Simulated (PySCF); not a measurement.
C₆H₆BF₂N (SMILES Nc1cccc(B(F)F)c1)

Input file:

```
{"job": {"kind": "nmr", "xc": "PBE0", "basis": "pcSseg-1"}, "charge": 0, "multiplicity": 1}
N      2.505705    -0.787670     0.154817
C      1.278005    -0.168533     0.106702
C      1.182278     1.225740     0.107886
C     -0.047344     1.844009    -0.012382
C     -1.201880     1.093968    -0.137254
C     -1.138749    -0.304850    -0.138972
B     -2.423502    -1.160276    -0.274802
F     -2.415838    -2.483912    -0.259287
F     -3.632237    -0.642385    -0.413825
C      0.109197    -0.917557    -0.013073
H      3.276861    -0.247312     0.509717
H      2.513744    -1.762497     0.404577
H      2.081902     1.817115     0.203528
H     -0.102814     2.922648    -0.004928
H     -2.161699     1.576901    -0.232667
H      0.168772    -1.996443    -0.011450
```

Command:

```sh
OMP_NUM_THREADS=1 python probes_run.py task.json out
```

Geometry: GFN2-xTB.

All numbers below come from PySCF, PBE0/pcSseg-1, SCF density, gas phase, non-relativistic.

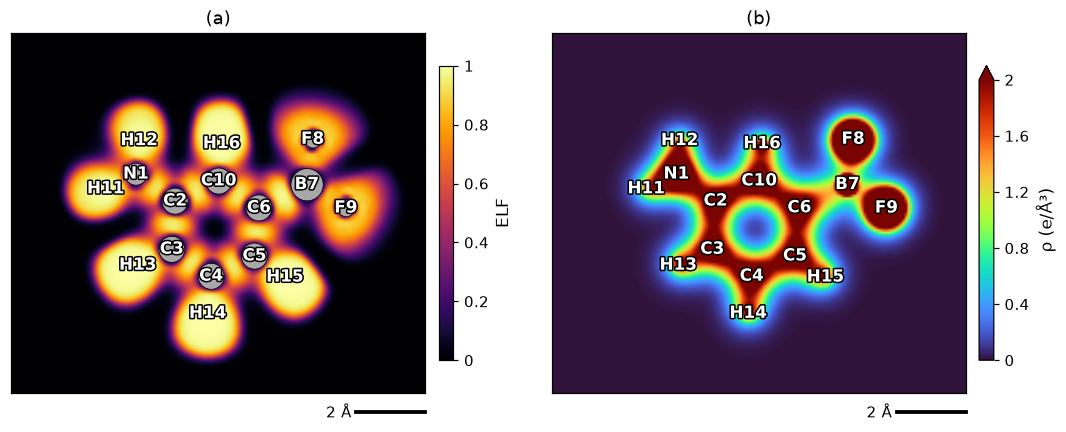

Figure 1. (a) electron localisation function; (b) total electron density on the plane of atoms C6, C10 and H16. Grey discs cover the atomic cores in the ELF map.

What does the map show?

The plane passes through N, C, B, F and H nuclei.
B–F (1.32 Å): the density is about 2.2 e/Å³ at the midpoint; the ELF peaks at about 0.85 between the atoms: a polar covalent bond.
C–N (1.38 Å): ρ at the midpoint is about 2.2 e/Å³; the ELF peaks at about 0.95 between the atoms: a covalent bond.
C–C (1.38 Å): ρ is about 2.1 e/Å³ halfway; the ELF peaks at about 0.95 between the atoms, as expected for a covalent bond.
C–B (1.55 Å): the density is about 1.5 e/Å³ at the midpoint; the ELF peaks at about 1 between the atoms; localised, covalent bonding.
N–H (1.01 Å): ρ at the midpoint is about 2.9 e/Å³; the ELF climbs to about 1 towards the hydrogen, as it does in any bond to H; an ordinary covalent bond to hydrogen.
The ELF also peaks beside F9 and F8, away from the bonds: lone-pair regions.

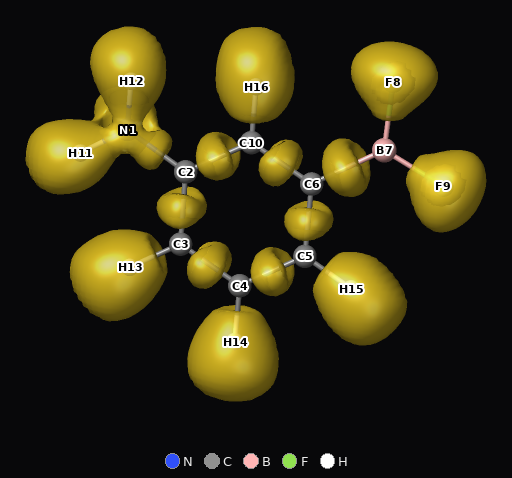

Figure 2. Isosurface of the electron localisation function at 0.75 (yellow), seen across its widest extent. Core shells and regions of very low density are left out.

Identify the bonds, lone pairs and shells in this picture.

The ELF exceeds this value in one region between bonded B–C atoms (shared pairs), six regions between bonded C–C atoms (shared pairs), four regions around hydrogen nuclei, two regions on F in which the atom's valence shell and bonds are merged and one joined region spread over several atoms (H, N), in which their bonds and any lone pairs are merged.

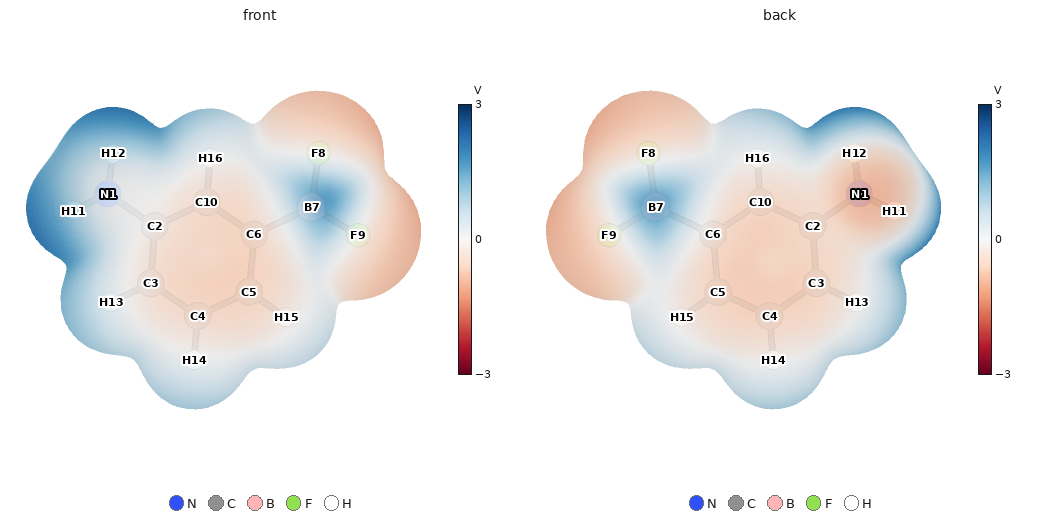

Figure 3. The electrostatic potential painted on the density surface at 0.002 e/bohr³, seen from the front and from behind; the colour scale runs from red (negative) to blue (positive).

Which sites attract a positive test charge, and which a negative one?

A positive charge is drawn to the negative regions and a negative charge to the positive ones. The most negative region (about −1.0 V) lies over N1, F8 and F9, the most positive (about +2.1 V) over H11 and H12.

What dipole moment does the calculation give?

Its dipole moment is 3.83 D.

The PBE0/pcSseg-1 NMR shielding run behind this (16 atoms in its input) took 32 s (wall time) on one thread of Arm Neoverse V2, with a peak memory of 0.89 GiB. The host was shared, so the time is rough.
